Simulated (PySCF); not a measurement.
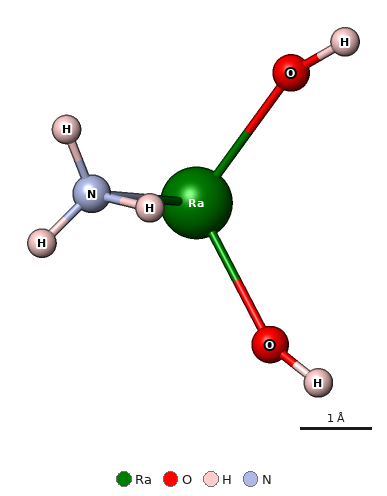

Fig. 1: The structure (ball-and-stick view, seen at a tilt). Sticks mark near contacts. Bond lengths as drawn: H–N 1.03 Å, H–O 0.97 Å, N–Ra 2.98 Å and O–Ra 2.38 Å.

Single-point calculation of RaNH$_{5}$O$_{2}$

RaNH$_{5}$O$_{2}$ (Ra(OH)2(NH3)), computed with RKS PBE, Ra CRENBL with ECP78, O def2-SVP, H def2-SVP, N def2-SVP; non-relativistic Hamiltonian with a scalar-relativistic core potential; density fitting (PySCF 2.14.0).

It belongs to a series of runs on one base structure; here: finer grid at the relaxed geometry.

## Input
```python
mol = gto.M(atom='''
Ra     0.07793     0.07675    -0.25382
O      1.98851    -0.43886     1.07655
H      2.56897    -0.40468     1.85387
O     -1.35048     1.47101     1.04512
H     -1.61897     1.99701     1.81537
N     -1.26624    -2.30827     0.91272
H     -0.99195    -2.10594     1.88663
H     -2.29514    -2.35348     0.93048
H     -0.94567    -3.27225     0.74384''',
    basis={'Ra': 'CRENBL', 'O': 'def2-SVP', 'H': 'def2-SVP', 'N': 'def2-SVP'},
    ecp={'Ra': 'CRENBL'},
    charge=0, spin=0)
mf = dft.RKS(mol, xc='PBE')
mf.grids.atom_grid = (75, 302)  # f atoms: at least (60, 302), unpruned
mf = mf.density_fit()  # Ra AutoAux, O def2-universal-JKFIT, H def2-universal-JKFIT, N def2-universal-JKFIT
mf.conv_tol = 1e-09; mf.max_cycle = 55
mf.kernel(dm0)
```

The script is an equivalent of the set-up of the self-consistent field. The run itself was carried out by a driver, which started from the orbitals of the step before it where there was one and computed the further properties.

Command:
```bash
OMP_NUM_THREADS=2 python <driver script>
```

## Log
```
init E= -232.003447517007
  HOMO = -0.154277768988388  LUMO = -0.051278878095502  gap/eV = 2.80274
cycle= 1 E= -232.003447978168  delta_E= -4.61e-07  |g|= 0.000218  |ddm|= 0.00198
  HOMO = -0.154357740036407  LUMO = -0.0512856886012401  gap/eV = 2.80473
cycle= 2 E= -232.003447930514  delta_E= 4.77e-08  |g|= 0.000522  |ddm|= 0.000855
  HOMO = -0.154309761124368  LUMO = -0.051285829065975  gap/eV = 2.80342
cycle= 3 E= -232.003447988529  delta_E= -5.8e-08  |g|= 6.29e-05  |ddm|= 0.000846
  HOMO = -0.1543132344092  LUMO = -0.0512854726561258  gap/eV = 2.80353
cycle= 4 E= -232.003447989127  delta_E= -5.99e-10  |g|= 3.07e-05  |ddm|= 0.000182
  HOMO = -0.154308446434215  LUMO = -0.0512848615008892  gap/eV = 2.80341
Extra cycle  E= -232.0034479884  delta_E= 7.27e-10  |g|= 6.56e-05  |ddm|= 0.000142
converged SCF energy = -232.0034479884
```

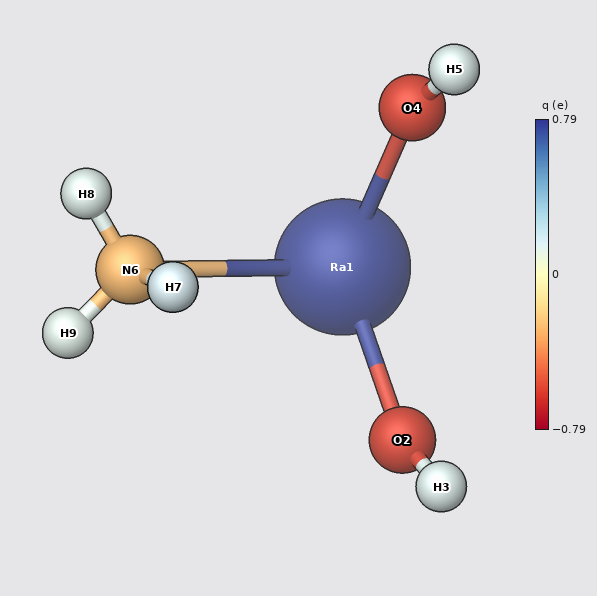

Fig. 2: Mulliken charges, as the colour of each atom (ball-and-stick view, seen on its broad side; atoms are numbered from 1 in the order of the input). By element: Ra +0.76, O −0.59, H +0.13 to +0.15 and N −0.27 e.

## Summary

```json
{"quantity": "outcome", "value": "converged"}
{"quantity": "total energy", "value": "−232.003448 hartree"}
{"quantity": "HOMO", "value": "−4.20 eV"}
{"quantity": "LUMO", "value": "−1.40 eV"}
{"quantity": "largest force (length of the vector)", "value": "0.031 eV/Å"}
{"quantity": "dipole moment", "value": "4.95 D"}
{"quantity": "hardware", "value": "2 threads of Arm Neoverse V1, 24 GiB of memory available, shared host"}
{"quantity": "wall time", "value": "13 s (CPU time 26 s)"}
{"quantity": "peak memory", "value": "1.6 GiB"}
```
